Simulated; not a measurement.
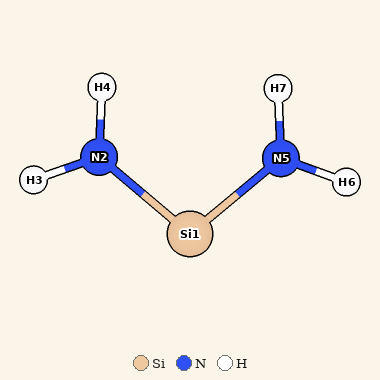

The system is Si(NH2)2; the picture shows the reference structure. The first coordinate is: angle N2–Si1–N5 (carried through 180); the second: change of the bonds Si1–N2, Si1–N5, all alike. Nothing is relaxed (all other coordinates rigid). The scan uses an 11 × 11 grid. Points are written as (first, second). Energies: kJ/mol, counted from the lowest grid point. Energies and slopes of some neighbouring points disagree (a jump in structure or state, or too coarse a mesh). Method: RKS r2SCAN0-D4/def2-TZVP.

Its coordinates:

```xyz
7

Si    0.0091    0.8557   -0.7398
N     1.3109    0.0033   -0.0326
H     2.2577    0.2407   -0.2592
H     1.2623   -0.7557    0.6245
N    -1.3103    0.0487   -0.0124
H    -2.2517    0.3189   -0.2245
H    -1.2780   -0.7116    0.6440
```

Range: angle N2–Si1–N5 (carried through 180) from 82.2 to 277.8°; change of the bonds Si1–N2, Si1–N5, all alike from −0.188 to 0.291 Å.

### Predict the map.

The lowest grid point is at (101.7°, 0.003 Å). Some other grid points that lie below all their computed neighbours, which need not make them true minima: (258.3°, 0.003 Å) (7 kJ/mol higher). The highest grid point, (180.0°, −0.188 Å), lies 525 kJ/mol above the lowest.

| second ↓, first → | 82.2 | 101.7 | 121.3 | 140.9 | 160.4 | 180.0 | 199.6 | 219.1 | 238.7 | 258.3 | 277.8 |
| --- | --- | --- | --- | --- | --- | --- | --- | --- | --- | --- | --- |
| 0.291 | 171 | 154 | 196 | 273 | 364 | 418 | 379 | 290 | 208 | 159 | 169 |
| 0.243 | 136 | 115 | 159 | 242 | 340 | 400 | 357 | 260 | 172 | 121 | 135 |
| 0.195 | 105 | 80 | 126 | 213 | 320 | 385 | 338 | 233 | 140 | 86 | 105 |
| 0.147 | 80 | 49 | 96 | 188 | 302 | 374 | 323 | 209 | 111 | 55 | 80 |
| 0.099 | 62 | 24 | 71 | 167 | 290 | 367 | 312 | 190 | 87 | 31 | 63 |
| 0.051 | 53 | 7 | 54 | 153 | 283 | 366 | 306 | 177 | 70 | 14 | 56 |
| 0.003 | 56 | 0 | 45 | 147 | 283 | 373 | 309 | 172 | 61 | 7 | 60 |
| −0.044 | 74 | 6 | 49 | 152 | 293 | 389 | 320 | 177 | 65 | 12 | 80 |
| −0.092 | 111 | 28 | 68 | 171 | 316 | 416 | 344 | 196 | 84 | 34 | 120 |
| −0.140 | 171 | 70 | 106 | 209 | 356 | 460 | 384 | 234 | 122 | 77 | 184 |
| −0.188 | 262 | 140 | 170 | 272 | 419 | 525 | 446 | 295 | 185 | 146 | 278 |

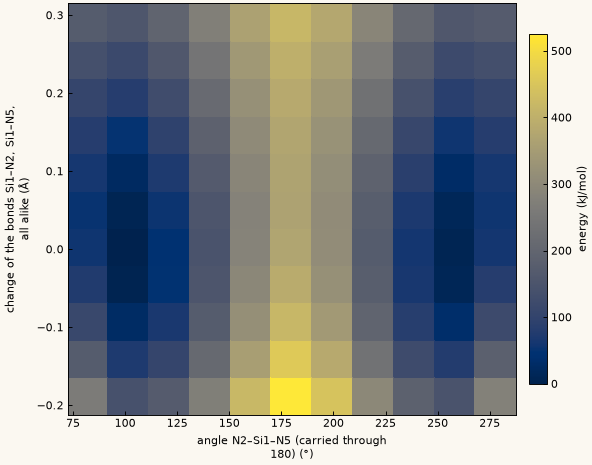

The picture shows one coloured cell a grid point.

Each point was launched as `dft run input.yaml --threads 1 --pin off --max-ram 2560MiB --backend cpu --events-out ev --progress --plain --runs-dir out`. The whole map (121 points run) took 8.3 min on 1 thread of AMD EPYC 7R43 64-Core Processor (Zen 3), with other jobs on the host.
